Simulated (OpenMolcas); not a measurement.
Single-point calculation of SiClOF₂ (part 1 of 2)

SiClOF₂, multiplicity 2, SMILES [O][Si](F)(F)Cl, computed with CASSCF/ANO-RCC-VDZP, DKH2 (OpenMolcas 26.06).

The geometry comes from this level: PBE0-D4/def2-TZVP.

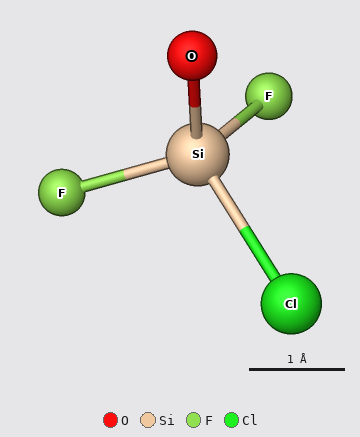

Figure 1. The structure (ball-and-stick view, seen at a tilt). Bond lengths as drawn: Cl–Si 2.01 Å, F–Si 1.57 Å and O–Si 1.64 Å.

## The input
```
&GATEWAY
 Coord=mol.xyz
 Basis=ANO-RCC-MB
 Group=NoSym

&SEWARD

&RASSCF
 FileOrb=$CurrDir/step1.RasOrb
 Alter=2
 1 16 28
 1 30 31
 Spin=2
 Nactel=3 0 0
 Inactive=27
 Ras2=3
 OrbListing=Nothing
>>> COPY $Project.RunFile RUNFIL1
>>> COPY $Project.RasOrb INPORB

&GATEWAY
 Coord=mol.xyz
 Basis=ANO-RCC-VDZP
 Group=NoSym
 RICD

&SEWARD
>>> COPY $Project.RunFile RUNFIL2

&EXPBAS

&RASSCF
 FileOrb=$Project.ExpOrb
 Spin=2
 Nactel=3 0 0
 Inactive=27
 Ras2=3
 OrbListing=Nothing
```

## File mol.xyz
```
5

O     -0.173100     0.048700     1.622400
Si     0.071000    -0.092200     0.005600
F     -0.374600    -1.493300    -0.542700
F      1.581700     0.074400    -0.383900
Cl    -1.055100     1.388700    -0.742800
```

Hardware: 1 thread of AMD EPYC (Zen 3), 176 GiB of memory available, shared host.

Launched with:
```bash
export MOLCAS_MEM=1860
pymolcas step2.input > step2.log
```

## Log
```
--- Start Module: gateway ---

                                              &GATEWAY

                       available to each process: 1.9 GB of memory, 1 thread

++    Symmetry information:
      ---------------------

                    Character Table for C1

                             E
                    a        1  x, y, xy, Rz, z, xz, Ry, yz, Rx, I
--

++    Basis set information:
      ----------------------

      Basis set label: O.ANO-RCC...2S1P.

      Electronic valence basis set:
      ------------------
      Associated Effective Charge   8.000000 au
      Associated Actual Charge      8.000000 au
      Nuclear Model: Point charge

      Shell  nPrim  nBasis  Cartesian Spherical Contaminant
         s      14       2        X
         p       9       1        X

      Basis set label: SI.ANO-RCC...3S2P.

      Electronic valence basis set:
      ------------------
      Associated Effective Charge  14.000000 au
      Associated Actual Charge     14.000000 au
      Nuclear Model: Point charge

      Shell  nPrim  nBasis  Cartesian Spherical Contaminant
         s      17       3        X
         p      12       2        X

      Basis set label: F.ANO-RCC...2S1P.

      Electronic valence basis set:
      ------------------
      Associated Effective Charge   9.000000 au
      Associated Actual Charge      9.000000 au
      Nuclear Model: Point charge

      Shell  nPrim  nBasis  Cartesian Spherical Contaminant
         s      14       2        X
         p       9       1        X

      Basis set label: CL.ANO-RCC...3S2P.

      Electronic valence basis set:
      ------------------
      Associated Effective Charge  17.000000 au
      Associated Actual Charge     17.000000 au
      Nuclear Model: Point charge

      Shell  nPrim  nBasis  Cartesian Spherical Contaminant
         s      17       3        X
         p      12       2        X
--

++    Molecular structure info:
      -------------------------

                    ************************************************
                    **** Cartesian Coordinates / bohr, angstrom ****
                    ************************************************

     Center  Label                x              y              z                     x              y              z
        1      O1              -0.327112       0.092030       3.065892             -0.173100       0.048700       1.622400
        2      SI2              0.134171      -0.174233       0.010582              0.071000      -0.092200       0.005600
        3      F3              -0.707891      -2.821928      -1.025554             -0.374600      -1.493300      -0.542700
        4      F4               2.988980       0.140596      -0.725466              1.581700       0.074400      -0.383900
        5      CL5             -1.993850       2.624263      -1.403689             -1.055100       1.388700      -0.742800

                    ***************************************
                    *    InterNuclear Distances / bohr    *
                    ***************************************

               1 O1            2 SI2           3 F3            4 F4            5 CL5
    1 O1       0.000000
    2 SI2      3.101385        0.000000
    3 F3       5.037467        2.965289        0.000000
    4 F4       5.037183        2.964932        4.746942        0.000000
    5 CL5      5.400682        3.789487        5.608714        5.608670        0.000000

                    *******************************************
                    *    InterNuclear Distances / angstrom    *
                    *******************************************

               1 O1            2 SI2           3 F3            4 F4            5 CL5
    1 O1       0.000000
    2 SI2      1.641182        0.000000
    3 F3       2.665713        1.569163        0.000000
    4 F4       2.665562        1.568974        2.511973        0.000000
    5 CL5      2.857918        2.005310        2.968003        2.967980        0.000000

                    **************************************
                    *    Valence Bond Angles / degree    *
                    **************************************
                          Atom centers                 Phi
                      3 F3       2 SI2      4 F4       106.35
--

            Nuclear Potential Energy            309.29703657 au

--- Stop Module: gateway /rc=_RC_ALL_IS_WELL_ ---

--- Start Module: seward ---

                                              &SEWARD

                       available to each process: 1.9 GB of memory, 1 thread

               SEWARD will generate:
                  Multipole Moment integrals up to order  2
                  Kinetic Energy integrals
                  Nuclear Attraction integrals (point charge)
                  One-Electron Hamiltonian integrals
                  Velocity integrals
                  Relativistic Douglas-Kroll-Hess integrals:
                    - Parametrization         : EXP
                    - DKH order of Hamiltonian: 2
                    - DKH order of Properties : 0
                         - multipole moment operators
                         - electric potential operators
                         - contact operators
                  Orbital angular momentum around ( -0.2383   0.3200  -0.2823 )
                  Velocity quadrupole around ( -0.2383   0.3200  -0.2823 )
                  Atomic mean-field integrals
                  Two-Electron Repulsion integrals

                   Integrals are discarded if absolute value <: 1.00E-14
                   Integral cutoff threshold is set to       <: 1.00E-16

            Nuclear Potential Energy            309.29703657 au

      Basis set specifications :
      Symmetry species         a
      Basis functions           33

--- Stop Module: seward /rc=_RC_ALL_IS_WELL_ ---
--- Module seward spent 2 seconds ---

--- Start Module: rasscf ---

                                              &RASSCF

                       available to each process: 1.9 GB of memory, 1 thread

      Header of the ONEINT file:
      --------------------------

      OrdInt status: non-squared

      Cartesian coordinates in angstrom:
      -----------------------------------------------------
      No.  Label        X            Y            Z
      -----------------------------------------------------
       1   O1        -0.17310000   0.04870000   1.62240000
       2   SI2        0.07100000  -0.09220000   0.00560000
       3   F3        -0.37460000  -1.49330000  -0.54270000
       4   F4         1.58170000   0.07440000  -0.38390000
       5   CL5       -1.05510000   1.38870000  -0.74280000
      -----------------------------------------------------
      Nuclear repulsion energy =  309.29703657

++    Wave function specifications:
      -----------------------------

      Number of closed shell electrons          54
      Number of electrons in active shells       3
      Max number of holes in RAS1 space          0
      Max nr of electrons in RAS3 space          0
      Number of inactive orbitals               27
      Number of active orbitals                  3
      Number of secondary orbitals               3
      Spin quantum number                      0.5
      State symmetry                             1
--

++    Orbital specifications:
      -----------------------

      Symmetry species                           1
                                                 a
      Frozen orbitals                            0
      Inactive orbitals                         27
      Active orbitals                            3
      RAS1 orbitals                              0
      RAS2 orbitals                              3
      RAS3 orbitals                              0
      Secondary orbitals                         3
      Deleted orbitals                           0
      Number of basis functions                 33
--

++    CI expansion specifications:
      ----------------------------

      Number of CSFs                             8
      Number of determinants                     9
      Number of root(s) required                 1
      Root chosen for geometry opt.              1
      CI root used                               1

      highest root included in the CI            1
      max. size of the explicit Hamiltonian      8
--

++    Optimization specifications:
      ----------------------------

      RASSCF algorithm: Conventional
      Maximum number of macro iterations       200
      Maximum number of SX iterations          100
      Threshold for RASSCF energy            1.000E-08
      Threshold for max MO rotation          1.000E-01
      Threshold for max BLB element          1.000E-04
      Level shift parameter                  5.000E-01
      Make Quasi-Newton update
--

      The MO-coefficients are taken from the file:
      step1.RasOrb
      Title: RASSCF canonical orbitals for CASPT2

      Total molecular charge    0.00

      Molecular orbitals exchanged:
        In symmetry  1 :  16  28
        In symmetry  1 :  30  31

      ************************************************************************************************************************
      *                                            Wave function control section                                             *
      ************************************************************************************************************************

                                         RASSCF iterations: Energy and convergence statistics
                                         ----------------------------------------------------

          iter iter root      energy       change     param      element    value   shift minimum  type update hh:mm:ss
 Nr of preliminary CI iterations:   1
      Total energies have been shifted. Add                -1000.00 au
        1   1    6    1   -24.28289448    0.00E+00  -3.81E-01*  30  33 1 -1.32E-03*  0.27   0.00    SX    NO    0:00:00
        2   1    8    1   -24.28893830   -6.04E-03*  2.04E-01*  24  28 1 -3.55E-03*  0.27   0.00    SX    NO    0:00:00
        3   1    8    1   -24.29232434   -3.39E-03* -9.71E-02   24  28 1 -3.02E-03*  0.27   0.00    SX    NO    0:00:00
        4   1    8    1   -24.29334688   -1.02E-03* -4.97E-02   21  30 1 -2.63E-03*  0.27   0.00    SX    NO    0:00:00
        5   1    8    1   -24.29366339   -3.17E-04* -4.81E-02   26  30 1 -2.12E-03*  0.27   2.12    LS   YES    0:00:00
        6   1    8    1   -24.29380002   -1.37E-04*  1.15E-02   26  30 1 -2.32E-03*  0.28   1.21    QN   YES    0:00:00
        7   1    7    1   -24.29381659   -1.66E-05* -4.67E-03   26  30 1 -1.13E-03*  0.28   1.35    QN   YES    0:00:00
        8   1    7    1   -24.29382030   -3.71E-06* -9.46E-04   25  32 1  2.61E-04*  0.28   1.15    QN   YES    0:00:00
        9   1    6    1   -24.29382064   -3.34E-07* -3.90E-04   25  32 1  2.02E-04*  0.28   1.22    QN   YES    0:00:00
       10   1    6    1   -24.29382072   -8.20E-08*  2.07E-04   26  30 1  5.04E-05   0.28   1.04    QN   YES    0:00:00
       11   1    5    1   -24.29382074   -1.64E-08*  2.20E-04   26  29 1 -2.76E-05   0.28   1.83    QN   YES    0:00:00
       12   1    5    1   -24.29382074   -8.80E-09   2.94E-05   25  32 1 -4.10E-05   0.28   0.97    QN   YES    0:00:00
      Convergence after 12 iterations
       13   1    5    1   -24.29382075   -2.64E-09   2.94E-05   25  32 1 -1.78E-05   0.28   0.97    QN   YES    0:00:00

      ************************************************************************************************************************
                                                      Wave function printout:
                       occupation of active orbitals, and spin coupling of open shells (u,d: Spin up or down)
      ************************************************************************************************************************

      Note: transformation to natural orbitals
      has been made, which may change the order of the CSFs.

      printout of CI-coefficients larger than  0.05 for root  1
      energy=   -1024.293821
      conf/sym  111     Coeff  Weight
             1  2u0   0.99503 0.99008
             8  0u2   0.08953 0.00802

      Natural orbitals and occupation numbers for root  1
      sym 1:   1.982061   1.000000   0.017939

      ************************************************************************************************************************
      *                                                    Final results                                                     *
      ************************************************************************************************************************

++    Final optimization conditions:
      ------------------------------

      Average CI energy                           -1024.29382075
      RASSCF energy for state  1                  -1024.29382075
      Super-CI energy                                -0.00000000
      RASSCF energy change                           -0.00000000
      Max change in MO coefficients              -4.469E-05
      Max non-diagonal density matrix element     2.942E-05
      Maximum BLB matrix element                 -1.775E-05
      (orbital pair  25,  32 in symmetry   1)
      Norm of electronic gradient            3.595E-05
--

      Final state energy(ies):
      ------------------------

::    RASSCF root number  1 Total energy:  -1024.29382075
      Von Neumann Entropy (Root   1) =  0.57388

      Mulliken population analysis for root number:  1
      -----------------------------------------------

++    Molecular charges:
      ------------------

      Mulliken charges per centre
      ---------------------------

                O1      SI2     F3      F4      CL5
      Total    8.4792 12.0073  9.5807  9.5807 17.3522

      N-E     -0.4792  1.9927 -0.5807 -0.5807 -0.3522

      Total electronic charge=   57.000000

      Total            charge=   -0.000000
--

      Expectation values of various properties for root number:  1
      -----------------------------------------------------------

++    Molecular properties:
      ---------------------

      Charge (e):
                      =   -0.0000
      Dipole Moment (debye):
      Origin of the operator (angstrom)=   -0.1261    0.1694   -0.1494
                   X=  1.9453E-01               Y= -2.6032E-01               Z=  1.8418E-01           Total=  3.7354E-01
      Quadrupole Moment (debye*angstrom):
      Origin of the operator (angstrom)=   -0.1261    0.1694   -0.1494
                  XX= -4.6477E+01              XY=  4.0507E-02              XZ=  5.1380E-01              YY= -4.6387E+01
                  YZ= -6.7029E-01              ZZ= -4.6120E+01
      In traceless form (debye*angstrom)
                  XX= -2.2404E-01              XY=  6.0760E-02              XZ=  7.7070E-01              YY= -8.7809E-02
                  YZ= -1.0054E+00              ZZ=  3.1185E-01
--

      Mulliken spin population analysis for root number:  1
      ---------------------------------------------------

++    Molecular charges:
      ------------------

      Mulliken spin population per centre
      ---------------------------

                O1      SI2     F3      F4      CL5
      Total    1.0147 -0.0278 -0.0004 -0.0004  0.0139

      Total electronic spin=    1.000000
--

      LoProp population analysis for root number:  1
      -----------------------------------------------

++    LoProp analysis:
      ----------------

++    Static properties:
      ------------------

      LoProp Charges per center

                   O1       SI2      F3       F4       CL5
      Nuclear      8.0000  14.0000   9.0000   9.0000  17.0000
      Electronic  -8.3582 -12.4972  -9.4516  -9.4516 -17.2413

      Total       -0.3582   1.5028  -0.4516  -0.4516  -0.2413
--

      Natural Bond Order analysis for root number:  1
```

Time and hardware: the OpenMolcas run behind this (5 atoms in its input) needed 11 s of wall time on one thread of AMD EPYC 7R43 (Zen 3). The machine was shared, so the time is rough.
